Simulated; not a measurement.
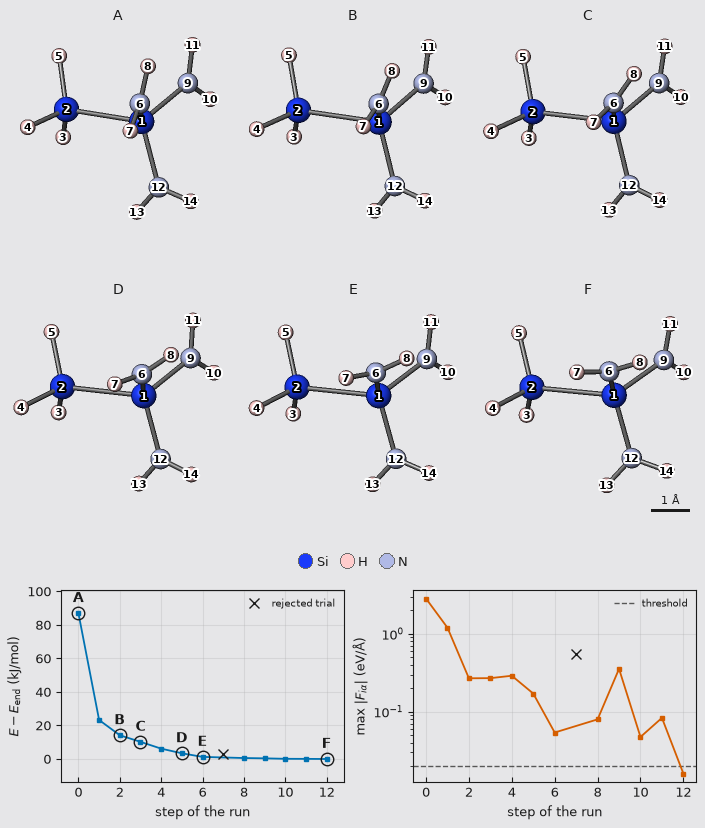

Frames of a relaxation of Si2N3H9, marked on the history of the run. Style: ball-and-stick. Shown from a free direction.

The run prepares the start of a later molecular dynamics calculation, from a guessed geometry.

Computed with an electronic-structure code, RKS B3LYP-D4/6-31G.

Input file:
```yaml
crystal:
  periodic: [false, false, false]
  atoms:
    - { symbol: Si, position_ang: [0.0, 0.0, 0.0] }
    - { symbol: Si, position_ang: [0.0, 0.0, 2.22] }
    - { symbol: H, position_ang: [-1.3148, -0.4067, 2.7074] }
    - { symbol: H, position_ang: [1.0096, -0.9353, 2.7074] }
    - { symbol: H, position_ang: [0.3052, 1.342, 2.7074] }
    - { symbol: "N", position_ang: [1.7163, 0.0, -0.6061] }
    - { symbol: H, position_ang: [2.2145, -0.918, -0.7868] }
    - { symbol: H, position_ang: [2.2175, 0.918, -0.7783] }
    - { symbol: "N", position_ang: [-0.8572, 1.4851, -0.6061] }
    - { symbol: H, position_ang: [-1.8773, 1.43, -0.8888] }
    - { symbol: H, position_ang: [-0.3367, 2.4058, -0.6766] }
    - { symbol: "N", position_ang: [-0.8572, -1.4851, -0.6061] }
    - { symbol: H, position_ang: [-1.3922, -2.1014, 0.0704] }
    - { symbol: H, position_ang: [-0.8219, -1.7344, -1.6357] }
basis:
  gaussian: { orbitals: "6-31G" }
hamiltonian:
  xc: b3lyp
  dispersion: d4
relax:
  f_tol: 0.02
  max_steps: 40
```

Launched with:
```bash
dft run input.yaml --threads 1 --pin off --max-ram 2048MiB --backend cpu --events-out ev --progress --plain --runs-dir out
```

Describe the path.

H7 moves most after the best rigid fit: 1.11 Å. By element the largest moves are H 1.11 Å, N 0.26 Å, Si 0.16 Å. Among the contacts that change: Si1–Si2 2.220 → 2.375 Å, Si1–N12 1.819 → 1.764 Å, N12–H13 1.060 → 1.009 Å, Si2–H3 1.460 → 1.506 Å. Bond angles that change, for instance: N6–Si1–N12 109.5° → 121.4°, Si2–Si1–N9 109.5° → 119.9°, N6–Si1–N9 109.5° → 103.0°. Among other motions, groups turn about Si1–N6 by about 65°, Si1–N12 by about 25°. After 11 accepted moves (12 points after the start) the energy has fallen by 87.1 kJ/mol. The largest force component goes from 2.8 to 0.016 eV/Å. The line search rejected the trial step at point 7 of the run, counted from 0. From step 0 to 2: H8 moves most (0.27 Å), energy −72.9 kJ/mol. From step 2 to 3: H8 moves most (0.20 Å), energy −3.94 kJ/mol. From step 3 to 5: H7 moves most (0.40 Å), energy −6.83 kJ/mol. From step 5 to 6: H7 moves most (0.20 Å), energy −2.15 kJ/mol. From step 6 to 12: H atoms move most (0.21 Å), energy −1.25 kJ/mol.

```json
{"step": "0", "E − E(0), kJ/mol": "0.00", "largest force component, eV/Å": "2.8438", "note": ""}
{"step": "1", "E − E(0), kJ/mol": "-63.77", "largest force component, eV/Å": "1.2020", "note": ""}
{"step": "2", "E − E(0), kJ/mol": "-72.88", "largest force component, eV/Å": "0.2690", "note": ""}
{"step": "3", "E − E(0), kJ/mol": "-76.82", "largest force component, eV/Å": "0.2701", "note": ""}
{"step": "4", "E − E(0), kJ/mol": "-80.88", "largest force component, eV/Å": "0.2900", "note": ""}
{"step": "5", "E − E(0), kJ/mol": "-83.65", "largest force component, eV/Å": "0.1712", "note": ""}
{"step": "6", "E − E(0), kJ/mol": "-85.80", "largest force component, eV/Å": "0.0540", "note": ""}
{"step": "7", "E − E(0), kJ/mol": "-83.93", "largest force component, eV/Å": "0.5538", "note": "rejected"}
{"step": "8", "E − E(0), kJ/mol": "-86.48", "largest force component, eV/Å": "0.0798", "note": ""}
{"step": "9", "E − E(0), kJ/mol": "-86.66", "largest force component, eV/Å": "0.3556", "note": ""}
{"step": "10", "E − E(0), kJ/mol": "-86.94", "largest force component, eV/Å": "0.0474", "note": ""}
{"step": "11", "E − E(0), kJ/mol": "-86.98", "largest force component, eV/Å": "0.0833", "note": ""}
{"step": "12", "E − E(0), kJ/mol": "-87.05", "largest force component, eV/Å": "0.0160", "note": ""}
```

Limits of the set-up: the basis has no polarisation functions, which atoms past neon need.

Run time: the B3LYP-D4/6-31G relaxation behind this (14 atoms in its input) took 65 s of wall time on one thread of Arm Neoverse V2, with a peak memory of 0.17 GiB. The host was shared, so the time is rough. The program was a development build.
